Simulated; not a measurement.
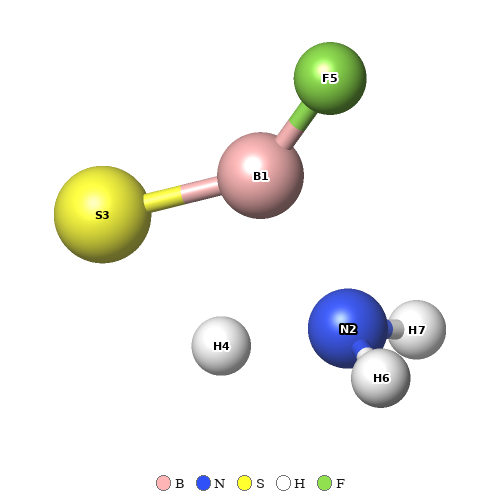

The system is the reacting system BFH₃NS (fragments BFH₃NS where the first distance is long, BFS + H₃N where the second is long); the picture shows the reference structure. 
- First axis: distance N2–H4 (bond that forms). Second axis: distance B1–N2 (bond that breaks).
- Relaxed at each point: all other coordinates.
- The grid has 13 × 13 points. At 2 points there is no value.
- Points are written as (first, second).
- Energies are in eV, from a guessed transition structure relaxed with its forming and breaking bonds held.
- Energies and slopes of some neighbouring points disagree (a jump in structure or state, or too coarse a mesh). The reference is spin-restricted, so regions where a bond is pulled apart into radicals lie too high.
- All numbers below come from RHF/def2-SVP.

Its coordinates:

```xyz
7

B    -0.8964   -0.2365    0.3247
N     0.8346    0.1540    0.0045
S    -1.6096   -0.0326   -1.2249
H     0.1569    0.2782   -1.1443
F    -1.1934   -0.5583    1.5470
H     1.5015   -0.5981    0.0734
H     1.2064    0.9934    0.4195
```

Range: distance N2–H4 (bond that forms) from 0.918 to 2.418 Å; distance B1–N2 (bond that breaks) from 1.395 to 2.595 Å.

**What landscape does the calculation give?**

The lowest grid point is at (2.418 Å, 1.395 Å), −2.78 eV from a guessed transition structure relaxed with its forming and breaking bonds held. It lies at the edge of the scanned range, so the true minimum may lie outside. Some other grid points that lie below all their computed neighbours, which need not make them true minima: (0.985 Å, 1.607 Å) (1.12 eV higher). The highest grid point, (1.822 Å, 2.595 Å), lies 6.00 eV above the lowest.

| second ↓, first → | 0.918 | 0.985 | 1.078 | 1.183 | 1.298 | 1.420 | 1.549 | 1.683 | 1.822 | 1.965 | 2.112 | 2.263 | 2.418 |
| --- | --- | --- | --- | --- | --- | --- | --- | --- | --- | --- | --- | --- | --- |
| 2.595 | −0.89 | −1.11 | −1.01 | −0.58 | 0.09 | – | 1.66 | 2.46 | 3.21 | 2.86 | 2.83 | 2.79 | 2.75 |
| 2.471 | −0.90 | −1.12 | −1.02 | −0.59 | 0.08 | – | 1.65 | 2.45 | 2.46 | 2.42 | 2.37 | 2.31 | 2.27 |
| 2.350 | −0.93 | −1.15 | −1.05 | −0.61 | 0.06 | 0.81 | 1.63 | 2.44 | 2.02 | 1.95 | 1.88 | 1.81 | 1.76 |
| 2.233 | −0.97 | −1.19 | −1.09 | −0.65 | 0.02 | 0.81 | 1.60 | 1.64 | 1.56 | 1.46 | 1.37 | 1.29 | 1.23 |
| 2.118 | −1.03 | −1.25 | −1.15 | −0.71 | −0.04 | 0.75 | 1.60 | 1.18 | 1.06 | 0.94 | 0.83 | 0.74 | 0.67 |
| 2.007 | −1.12 | −1.34 | −1.24 | −0.80 | −0.13 | 0.67 | 0.82 | 0.71 | 0.55 | 0.41 | 0.28 | 0.18 | 0.11 |
| 1.900 | −1.22 | −1.45 | −1.35 | −0.92 | −0.24 | 0.55 | 0.39 | 0.23 | 0.05 | −0.12 | −0.27 | −0.38 | −0.47 |
| 1.797 | −1.33 | −1.56 | −1.47 | −1.03 | −0.36 | 0.43 | −0.02 | −0.22 | −0.44 | −0.62 | −0.82 | −0.95 | −1.05 |
| 1.699 | −1.42 | −1.64 | −1.55 | −1.12 | −0.46 | −0.22 | −0.38 | −0.62 | −0.86 | −1.14 | −1.34 | −1.49 | −1.60 |
| 1.607 | −1.43 | −1.66 | −1.57 | −1.15 | −0.49 | −0.44 | −0.66 | −0.93 | −1.20 | −1.58 | −1.80 | −1.97 | −2.09 |
| 1.523 | −1.34 | −1.57 | −1.49 | −1.06 | −0.41 | −0.53 | −0.80 | −1.11 | −1.61 | −1.91 | −2.15 | −2.34 | −2.48 |
| 1.449 | −1.12 | −1.35 | −1.27 | −0.85 | −0.34 | −0.48 | −0.79 | −1.13 | −1.77 | −2.11 | −2.37 | −2.58 | −2.72 |
| 1.395 | −0.83 | −1.06 | −0.98 | −0.57 | −0.14 | −0.32 | −0.67 | −1.38 | −1.80 | −2.15 | −2.43 | −2.64 | −2.78 |

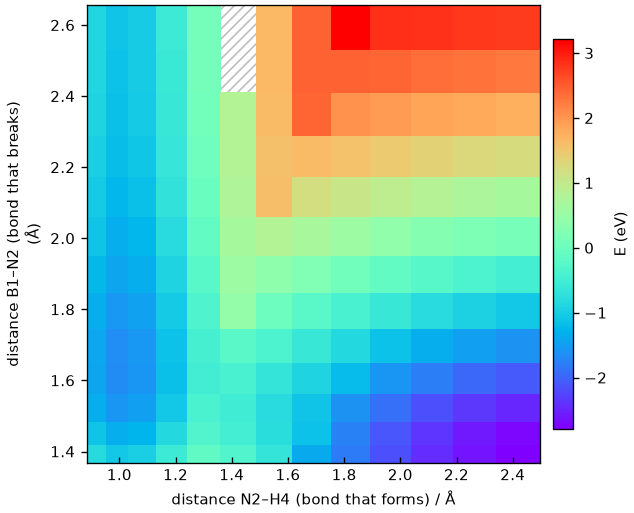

The picture shows one coloured cell a grid point, hatched blanks where no value was computed.

Each point was launched as `dft run input.yaml --threads 1 --pin off --max-ram 2560MiB --backend cpu --events-out ev --progress --plain --runs-dir out`. The whole map (167 points run) took 22 min on 1 thread of Arm Neoverse V2, with other jobs on the host.
